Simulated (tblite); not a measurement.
# Molecular dynamics, with input and output: C3H9FGeNP

System: C3H9FGeNP, SMILES [NH2][Ge@]1([PH2])[CH2][C@H](F)[CH2]1.
Method: GFN2-xTB Langevin dynamics, gas phase (tblite 0.8.0).

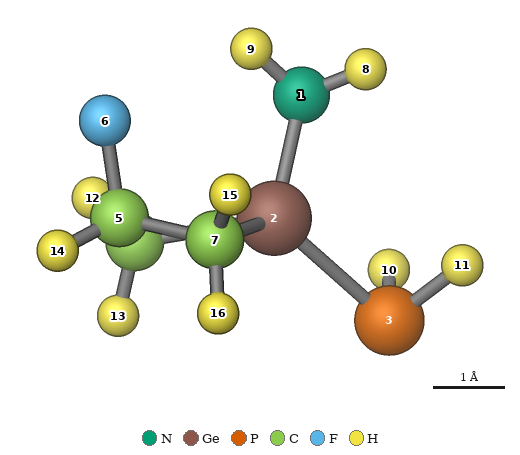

Figure 1. The structure as given in the input (ball-and-stick view, seen at a tilt; atoms are numbered from 1 in the order of the input). Sticks mark near contacts.

**Input**
```
{"job": {"kind": "md", "xc": "GFN2-xTB", "basis": "xTB", "temperature": 600, "steps": 2000, "every": 50}, "charge": 0, "multiplicity": 1}
N      0.999383     1.490869    -1.004307
Ge     0.670996    -0.017271    -0.003612
P      2.689623    -1.114795     0.481263
C     -0.900911    -1.000185    -0.795274
C     -1.801098    -0.263835     0.190839
F     -2.198993     0.927553    -0.403015
C     -0.862982     0.081462     1.339175
H      1.633151     2.178270    -0.620749
H      0.152715     1.965016    -1.289599
H      3.132343    -0.884933    -0.813979
H      3.266099     0.064841     0.938480
H     -1.201091    -0.853282    -1.829071
H     -0.892519    -2.065772    -0.579356
H     -2.726785    -0.780471     0.469521
H     -1.135926     1.005576     1.841517
H     -0.831606    -0.724099     2.066756
```

The first line tells a small driver script what to run in tblite; the rest is the geometry in Å.

Run on 1 CPU thread, shared host.

Run as:
```bash
OMP_NUM_THREADS=1 python <driver script> task.json out
```

**What the program printed**
```
t/fs     T/K      E/eV
    0.0   487.9   -628.37143
   25.0   285.7   -627.79568
   50.0   302.5   -627.48612
   75.0   447.8   -627.68541
  100.0   501.4   -627.21066
  125.0   627.5   -627.25715
  150.0   840.4   -627.11741
  175.0   720.7   -626.95443
  200.0   793.5   -627.37386
  225.0   668.1   -627.02876
  250.0   860.0   -627.18333
  275.0   738.7   -626.57371
  300.0   831.8   -626.72881
  325.0   695.4   -626.69299
  350.0  1081.6   -626.67267
  375.0   897.3   -627.03009
  400.0   759.4   -626.76811
  425.0   639.9   -627.39242
  450.0   497.5   -626.89856
  475.0   721.7   -626.77772
  500.0   692.8   -626.86332
  525.0   615.2   -626.95200
  550.0   610.3   -626.94418
  575.0   527.7   -627.44424
  600.0   633.5   -627.27073
  625.0   716.3   -627.46792
  650.0   435.2   -627.00613
  675.0   636.0   -627.15502
  700.0   747.3   -626.81470
  725.0   939.7   -627.01554
  750.0  1048.7   -626.46010
  775.0   902.3   -626.25026
  800.0  1218.4   -626.50546
  825.0  1017.0   -626.14797
  850.0   930.4   -626.62301
  875.0   898.3   -627.17499
  900.0   975.3   -627.20344
  925.0   718.8   -626.83006
  950.0   659.9   -626.33306
  975.0   645.9   -626.53708
 1000.0   815.7   -627.15779
```

**Trajectory as extended XYZ (Å, eV, eV/Å), 13 of the 41 frames kept, from step=0 to step=40**
```
16
Properties=species:S:1:pos:R:3:forces:R:3 step=0 time_fs=0.0 energy=-628.37143 temperature=487.9
N     0.9994    1.4909   -1.0043    0.0003  -0.0014  -0.0038
Ge    0.6710   -0.0173   -0.0036   -0.0029  -0.0011  -0.0007
P     2.6896   -1.1148    0.4813   -0.0006   0.0027   0.0003
C    -0.9009   -1.0002   -0.7953    0.0049  -0.0019  -0.0016
C    -1.8011   -0.2638    0.1908    0.0002  -0.0037  -0.0035
F    -2.1990    0.9276   -0.4030    0.0007  -0.0053   0.0008
C    -0.8630    0.0815    1.3392    0.0007   0.0016  -0.0023
H     1.6332    2.1783   -0.6207    0.0017   0.0008  -0.0001
H     0.1527    1.9650   -1.2896    0.0011   0.0033  -0.0001
H     3.1323   -0.8849   -0.8140   -0.0001  -0.0043  -0.0021
H     3.2661    0.0648    0.9385   -0.0038   0.0014   0.0049
H    -1.2011   -0.8533   -1.8291   -0.0032   0.0073   0.0022
H    -0.8925   -2.0658   -0.5794   -0.0003  -0.0007   0.0005
H    -2.7268   -0.7805    0.4695   -0.0023  -0.0006   0.0013
H    -1.1359    1.0056    1.8415    0.0011   0.0038   0.0034
H    -0.8316   -0.7241    2.0668    0.0024  -0.0019   0.0008
16
Properties=species:S:1:pos:R:3:forces:R:3 step=3 time_fs=75.0 energy=-627.68541 temperature=447.8
N     1.3060    1.4949   -0.8652   -1.0898   0.3994  -0.0469
Ge    0.6534   -0.0120   -0.0371   -0.0564  -0.3474   0.5363
P     2.6358   -1.0869    0.4492    0.9728   0.3677   0.7336
C    -0.9287   -1.0441   -0.7960   -0.0513   0.1064   0.6176
C    -1.8223   -0.2429    0.1898   -0.1595  -1.3650  -1.0840
F    -2.2467    0.9661   -0.3435    0.4163  -0.2504  -0.1481
C    -0.9157   -0.0241    1.3110    1.4365  -0.3647   2.3245
H     2.0857    1.8874   -0.3669    0.2113   0.2579   0.0601
H     0.5564    2.1895   -0.8870    0.4157   0.0049  -0.2626
H     3.0593   -0.8673   -0.8278    0.0585  -0.1644  -0.5933
H     3.3350    0.1388    0.8036   -0.6427  -0.7934   0.0150
H    -1.2212   -0.9896   -1.8333   -0.1358  -0.2276  -0.0781
H    -0.7671   -2.0984   -0.4247   -0.5603   1.0577  -0.5534
H    -2.6874   -0.7075    0.6090   -1.2114  -0.6785  -0.4868
H    -1.2642    0.8408    1.8387    0.2348   0.6423   0.5562
H    -0.9261   -0.8945    2.0972    0.1612   1.3551  -1.5903
16
Properties=species:S:1:pos:R:3:forces:R:3 step=7 time_fs=175.0 energy=-626.95443 temperature=720.7
N     0.6929    1.6247   -1.0670    3.5415  -1.3033   0.2135
Ge    0.6808   -0.0180   -0.1124   -0.3471   0.7309   0.3169
P     2.6578   -1.0981    0.7163    0.3055  -0.4198  -1.8726
C    -0.9283   -1.0242   -0.8361   -0.2948  -1.8906   3.0581
C    -1.8280   -0.2587    0.2772    4.4826  -0.2123  -1.9678
F    -1.9908    0.9310   -0.3731   -1.0551   0.8837   0.0518
C    -0.7693   -0.0509    1.3535   -0.8368   1.2692   1.2735
H     1.5896    2.1921   -1.1187   -1.8496  -0.7851   0.2179
H    -0.1402    2.1167   -1.0631   -1.3153   1.1626   0.0650
H     3.2960   -1.1375   -0.7124   -0.5862   0.2841   1.8491
H     3.3499    0.0028    1.2271   -0.0639   0.2014  -0.4149
H    -1.3136   -0.7791   -1.7697   -0.4307  -0.0663  -1.5402
H    -0.8220   -2.1789   -0.6338   -0.4887   2.1037  -0.5063
H    -2.7037   -0.6460    0.6480   -2.1831  -0.8306   0.2252
H    -0.9945    0.9720    1.9612    0.4120  -2.4677  -0.8935
H    -0.8853   -0.9978    1.9572    0.7097   1.3400  -0.0758
16
Properties=species:S:1:pos:R:3:forces:R:3 step=10 time_fs=250.0 energy=-627.18333 temperature=860.0
N     1.2500    1.3352   -1.0873    1.9021  -0.2415   0.7547
Ge    0.6233   -0.0664    0.0094    0.4401  -0.2771  -0.9421
P     2.8219   -0.8728    0.7128   -0.3621   1.1165   1.7564
C    -1.0818   -1.0306   -0.9397    0.5000   1.1441   0.8222
C    -1.8768   -0.2132    0.0951   -0.9105  -1.2661  -0.3390
F    -2.1766    1.0353   -0.4697    0.2728  -0.7548   0.3713
C    -0.9988   -0.1044    1.3151   -0.8467   2.4136  -0.5764
H     2.3203    1.4704   -1.1776   -2.4420  -0.2383   0.1164
H     0.7585    1.6694   -1.8899   -0.1615   0.1120  -0.1663
H     2.9322   -1.2904   -0.5086    0.2140  -1.2944  -2.2556
H     3.5287    0.2620    0.2672   -0.3266  -0.0303   0.4465
H    -1.5244   -0.7736   -1.8711    0.3116   0.4383  -1.1354
H    -1.0807   -2.1124   -0.9298   -0.1667  -0.0544   0.7976
H    -2.8420   -0.7313    0.3553    0.2772   0.7347  -0.3508
H    -1.3197    0.8003    1.9117    0.5828  -0.9893  -0.3475
H    -1.2608   -1.0054    1.7981    0.7155  -0.8131   1.0479
16
Properties=species:S:1:pos:R:3:forces:R:3 step=13 time_fs=325.0 energy=-626.69299 temperature=695.4
N     0.9679    1.5661   -0.5305    0.5908  -2.0795  -0.8984
Ge    0.6515   -0.2713    0.0129    2.0905   2.3499  -0.1669
P     3.0093   -0.8084    0.5717   -0.4525   1.7754   0.6898
C    -0.9241   -0.6818   -1.0772   -0.3580   0.5859  -2.8501
C    -1.7476   -0.1119    0.0557   -3.2429  -1.1652  -1.4755
F    -2.7299    0.7820   -0.4522    0.8355  -0.1622   0.4113
C    -0.8490    0.4235    1.0751    0.2079   0.1527   0.7880
H     1.9328    1.6532   -0.7851    0.3177   0.5474  -0.2733
H     0.6900    2.3509   -0.0032   -0.2443   0.5646   0.6730
H     3.1926   -1.9188   -0.1909    0.1572  -0.1746  -1.0167
H     3.4959    0.3765   -0.2406   -0.4178  -1.7670   0.3338
H    -1.0746   -0.2480   -2.1782    0.4102  -0.0319   2.3895
H    -1.1232   -1.6976   -1.2989   -0.2907  -1.1938   0.3014
H    -2.4083   -0.9198    0.4923    0.5078   0.4285  -0.3481
H    -0.8700    1.5014    1.0673    0.0598   0.1632   0.3005
H    -1.1080    0.0147    2.0154   -0.1711   0.0065   1.1418
16
Properties=species:S:1:pos:R:3:forces:R:3 step=17 time_fs=425.0 energy=-627.39242 temperature=639.9
N     1.2939    1.8291   -0.7431   -1.6185  -0.2052   0.1302
Ge    0.7602    0.2231    0.0741   -0.3536  -0.1002  -0.5723
P     2.7521   -1.1327    0.2096    0.1823   2.1266   3.2440
C    -0.7442   -0.5521   -1.0372   -0.7867  -1.0354  -0.0099
C    -1.7321   -0.6952    0.1268    0.4320   1.6602   0.7980
F    -2.9318   -0.0498   -0.2169    0.4923  -0.1232   0.4245
C    -0.9808   -0.0209    1.2870    0.3282   2.2077  -2.2740
H     0.5711    2.5973   -0.8644    1.7152  -1.1456   0.3791
H     2.2621    2.0652   -0.6119   -0.2373   0.6249   0.0521
H     2.1851   -1.9724    1.2314    0.2645   0.3347  -0.8671
H     2.6100   -1.9318   -0.7852   -0.8828  -1.8541  -2.1441
H    -1.2484    0.0858   -1.7703    0.4629  -0.2954  -0.1094
H    -0.5896   -1.5657   -1.4086    0.1786   0.2281  -0.6344
H    -2.0294   -1.6185    0.5804   -0.2107  -1.1180  -0.8004
H    -1.3906    0.9404    1.5489   -0.2191   0.3695   0.0333
H    -0.9015   -0.5867    2.1228    0.2525  -1.6746   2.3504
16
Properties=species:S:1:pos:R:3:forces:R:3 step=20 time_fs=500.0 energy=-626.86332 temperature=692.8
N     1.1813    2.0783   -0.4779   -0.2518  -2.0928  -6.0182
Ge    0.7494    0.3000   -0.1484   -0.0007   0.2241  -0.7454
P     2.4590   -1.0546    0.5333    0.1440  -0.7955  -0.6494
C    -0.7566   -0.7027   -1.1525    1.5177   2.0338  -0.5611
C    -1.3742   -0.8951    0.1542   -2.9357  -0.9943   1.5993
F    -2.7943   -0.4788    0.0879    1.4956  -0.8762   0.0190
C    -0.6926    0.0487    1.1246    1.1864  -1.9276   2.6899
H     1.3677    2.3562    0.3715    1.4567   2.4995   5.3110
H     2.0322    2.1574   -1.0912   -1.0761   0.0996   0.8574
H     1.4509   -2.0103    0.4699    0.1261  -0.2445   0.6230
H     2.6162   -1.3848   -0.8158    0.6186   0.1723   0.0759
H    -1.3330    0.1107   -1.6133    0.2967  -0.8371  -0.7521
H    -0.3431   -1.5413   -1.6875   -0.8760  -0.1067  -0.4901
H    -1.3959   -2.0099    0.4213   -0.1831   1.4621   0.1945
H    -1.1637    0.9014    1.5107   -1.3956   1.0956  -0.3691
H    -0.4458   -0.4470    2.1663   -0.1228   0.2878  -1.7845
16
Properties=species:S:1:pos:R:3:forces:R:3 step=23 time_fs=575.0 energy=-627.44424 temperature=527.7
N     1.1194    2.1904   -0.2764   -0.2671  -0.2420  -0.3048
Ge    0.8138    0.3467   -0.1029   -0.6012   0.6828   0.2354
P     2.3105   -1.3200    0.5282    1.8755   1.6261   0.4524
C    -0.6479   -0.3674   -1.2861   -2.2875  -1.2996   0.7679
C    -1.3825   -0.8126    0.0941    0.8254   0.5330  -1.9205
F    -2.7454   -0.6895   -0.0231   -0.2518   0.4140   0.0769
C    -0.7546    0.1059    1.1677   -0.4529  -1.4123  -1.0422
H     0.4811    2.5594   -0.9865    0.4695  -0.0224   0.3410
H     2.0075    2.6792   -0.3074   -0.1960  -0.3564  -0.1135
H     1.7345   -2.2771   -0.1835   -0.6994  -0.9430  -1.0991
H     3.2782   -0.9284   -0.4923   -0.7405  -0.4954   0.6538
H    -1.4130    0.2937   -1.7561    1.0491  -0.1203   0.0875
H    -0.6039   -1.3173   -1.9000    0.4371   1.2690   0.3227
H    -1.2606   -1.8763    0.1335    0.4637  -0.6894   0.7986
H    -1.5287    0.8775    1.1969    0.6732   0.1603   0.7922
H    -0.5919   -0.5122    2.0671   -0.2970   0.8956  -0.0482
16
Properties=species:S:1:pos:R:3:forces:R:3 step=27 time_fs=675.0 energy=-627.15502 temperature=636.0
N     1.7039    1.7719   -0.0734   -0.6444   2.3831  -0.7245
Ge    0.7661    0.2491    0.0619   -0.4645  -0.8545  -0.3125
P     2.4163   -1.2183    0.5959    0.0977  -0.9124  -0.8054
C    -0.6663   -0.1764   -1.3762    2.1130   0.3487  -1.3305
C    -1.5163   -0.6227   -0.2483   -1.1449  -0.8026  -0.1015
F    -2.8989   -0.4794   -0.4675    0.5813  -0.3163  -0.0847
C    -1.0863    0.1661    0.9370    2.4634  -0.5955  -0.1029
H     0.9717    2.5198   -0.2062    1.2599  -0.5891   0.1916
H     2.4490    1.9820   -0.7587   -0.6748  -0.4596   0.6139
H     1.6750   -2.3167    0.1403   -0.1093  -0.0510   0.6498
H     2.6252   -1.0735   -0.7762    0.8502   0.1709   0.0327
H    -0.9388    0.8363   -1.6629   -0.3443  -0.1296  -0.4991
H    -0.3543   -0.7960   -2.2876   -1.1699   0.5869   1.2855
H    -1.2843   -1.6517   -0.0012   -0.5771  -0.6712  -0.2843
H    -1.3587    1.1678    0.8362   -1.2012   1.1615   0.9721
H    -0.9648   -0.4269    1.8308   -1.0350   0.7308   0.4999
16
Properties=species:S:1:pos:R:3:forces:R:3 step=30 time_fs=750.0 energy=-626.46010 temperature=1048.7
N     1.6011    1.7160   -0.4752   -0.2184   2.3125   3.2019
Ge    0.7365    0.3199    0.1044    0.6782  -1.8024   0.1862
P     2.4441   -1.4298    0.7940   -1.8641   0.9033   2.2367
C    -0.5091   -0.3192   -1.2895   -0.3771  -2.5980  -3.4552
C    -1.5837   -0.6088   -0.3251    0.7991   0.2278   4.0736
F    -2.8412   -0.3373   -0.6736   -1.2510   1.0974  -0.7087
C    -1.0440    0.3694    0.9250   -3.8286  -0.7543  -1.6028
H     2.0488    2.4764    0.0552   -0.3577  -0.7398  -0.4671
H     1.8936    1.6672   -1.3696    1.1962   0.0693  -3.2390
H     1.5856   -2.3620    0.2706    0.3827  -0.2948  -0.6412
H     3.4682   -1.3129   -0.0505    0.3729  -0.0064  -1.5363
H    -0.9952    0.2136   -2.1831    1.1566  -0.2738   1.2057
H    -0.2892   -1.3957   -1.6995    0.2671   1.7641  -0.0103
H    -1.7268   -1.6456    0.0451    0.9172   0.1108  -0.1372
H    -1.7425    1.2378    0.6315    1.5569  -0.5337   0.9534
H    -1.4118   -0.0817    1.8564    0.5699   0.5180  -0.0597
16
Properties=species:S:1:pos:R:3:forces:R:3 step=33 time_fs=825.0 energy=-626.14797 temperature=1017.0
N     1.6494    1.7139   -0.8459   -1.8313   0.4743  -0.8650
Ge    0.8241    0.3277   -0.0569   -1.6451  -2.3311   0.1364
P     2.3532   -1.1171    1.1435    0.7315  -1.0633  -0.5479
C    -0.5748   -0.8302   -1.2131    0.6889   5.5380  -1.4066
C    -1.6111   -0.6921   -0.1002   -1.9116  -0.7289  -2.8776
F    -3.0249   -0.3938   -0.5154    2.0288  -0.4668   0.2018
C    -1.1270    0.3026    0.8233    2.9447   1.0669   2.8653
H     2.6038    1.7441   -0.6298    1.2121   0.5859  -0.3355
H     1.2472    2.2169   -1.6706    1.0154  -0.6679   1.2124
H     1.8735   -2.5163    1.0584   -0.2133   1.4284  -0.0698
H     3.1525   -1.4093   -0.0188   -0.3830   0.4278   0.5610
H    -0.5685   -0.0549   -2.2074   -0.9045  -1.9570   2.2943
H    -0.2581   -1.7316   -1.5393    0.2506  -2.7012  -0.9399
H    -1.6484   -1.7246    0.2621   -0.5184   0.3500   0.5811
H    -1.3260    1.3278    1.0886   -1.4038   0.0619  -0.9356
H    -1.0074   -0.1590    1.8107   -0.0609  -0.0171   0.1255
16
Properties=species:S:1:pos:R:3:forces:R:3 step=37 time_fs=925.0 energy=-626.83006 temperature=718.8
N     1.8566    1.6449   -0.6520   -1.0617  -0.1293  -1.7668
Ge    0.7282    0.1547   -0.0583    1.8455   1.2282  -1.4539
P     2.4447   -0.9043    1.2064   -0.7121   1.0288   1.2932
C    -0.5300   -0.9416   -1.1741   -3.1883   0.1163  -0.9612
C    -1.6543   -0.5596   -0.1526    1.8589  -0.5403   1.5198
F    -2.8696   -0.3622   -0.7094   -0.3078   0.2016  -0.3334
C    -1.0432    0.7286    0.5439   -2.5626  -1.4029  -0.3732
H     1.6086    2.3956   -1.3670    0.0075  -1.5703   1.1773
H     2.1881    2.1401    0.1368    0.3644   0.3883   0.8938
H     1.4833   -1.5178    2.0381    0.2070   0.3635   0.0369
H     2.7173   -2.1338    0.7535    0.0068  -0.9324  -1.1380
H    -1.2192   -0.7763   -2.0734    2.0192   0.6140   0.1083
H    -0.3846   -2.0018   -1.2651    0.4302  -0.6027   0.4127
H    -1.8069   -1.3394    0.6384    0.0161   0.2875  -0.5670
H    -1.6250    1.5481    0.0526    0.9963  -0.2079   0.8353
H    -1.3171    0.5177    1.5729    0.0806   1.1575   0.3161
16
Properties=species:S:1:pos:R:3:forces:R:3 step=40 time_fs=1000.0 energy=-627.15779 temperature=815.7
N     1.8167    1.5304   -0.6375   -0.5238   1.2684  -0.7557
Ge    0.7193    0.1822   -0.0120    0.5059  -1.0949  -0.3010
P     2.2934   -0.9197    1.2257    0.9894   1.5933   0.4369
C    -0.4970   -1.2545   -0.8719    0.4177   0.8829   2.4437
C    -1.6810   -0.5462   -0.1342   -0.2687   0.3350  -1.7061
F    -2.6086   -0.0702   -1.2119    1.3836  -0.5720   2.1352
C    -1.0508    0.5723    0.7246   -1.0068   1.8763  -1.7270
H     1.6607    2.2764    0.0454    0.3405  -0.0196  -0.1118
H     1.6468    2.0123   -1.5446    0.0376  -0.7137   0.7132
H     1.9209   -2.1330    0.8255   -0.2073  -1.1402  -0.6577
H     3.0329   -0.5262    0.0806    0.1671  -0.7715   0.5841
H    -0.5689   -1.5514   -1.8652   -0.6101   0.1940  -1.6580
H    -0.1815   -2.1784   -0.3561   -0.4098   0.2624   0.1600
H    -2.2160   -1.2034    0.5368   -0.5950  -0.2610  -0.3640
H    -1.2877    1.6449    0.3168   -0.2068  -1.7861   0.6767
H    -1.3352    0.5484    1.7624   -0.0134  -0.0534   0.1315
```

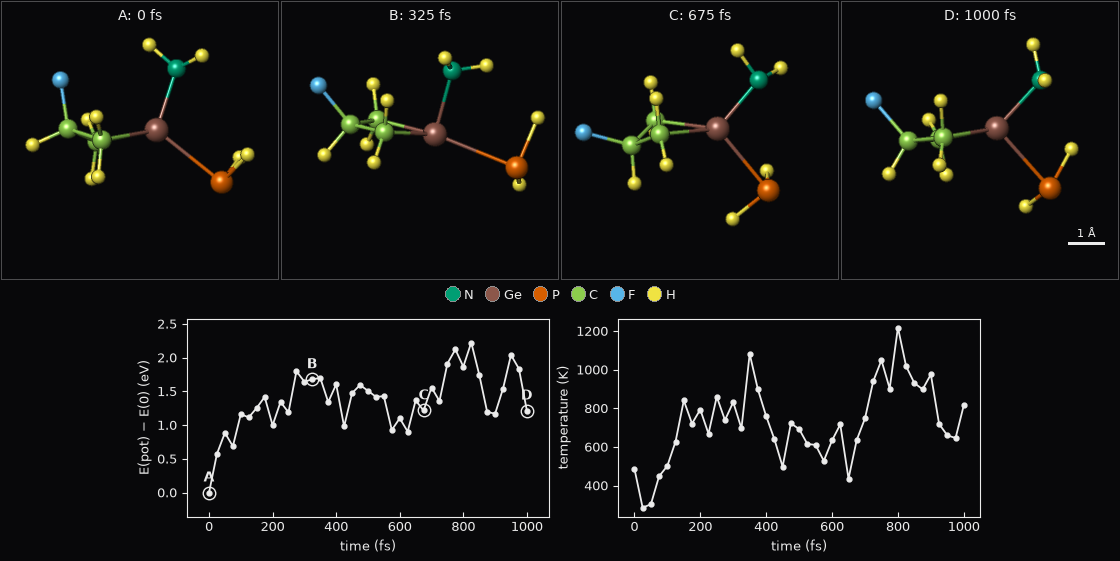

Figure 2. Frames of the molecular dynamics (ball-and-stick, seen on its broad side) above the curves, on which the letters mark them. The trajectory kept here has 41 frames over 1000 fs. The temperature starts at 488 K, ranges from 286 to 1218 K and averages 780 K over the second half. The potential energy ends 1.214 eV above its first value. After an unweighted best fit of the last frame on the first, the root-mean-square displacement is 0.90 Å, and H11 has moved furthest (1.71 Å).

**Key numbers**

| quantity | value |
| --- | --- |
| outcome | finished |
| mean temperature over the second half | 780 K |
| trajectory | 41 frames kept, 1000 fs |
| wall time | 51 s |
| peak memory | 0.19 GiB |
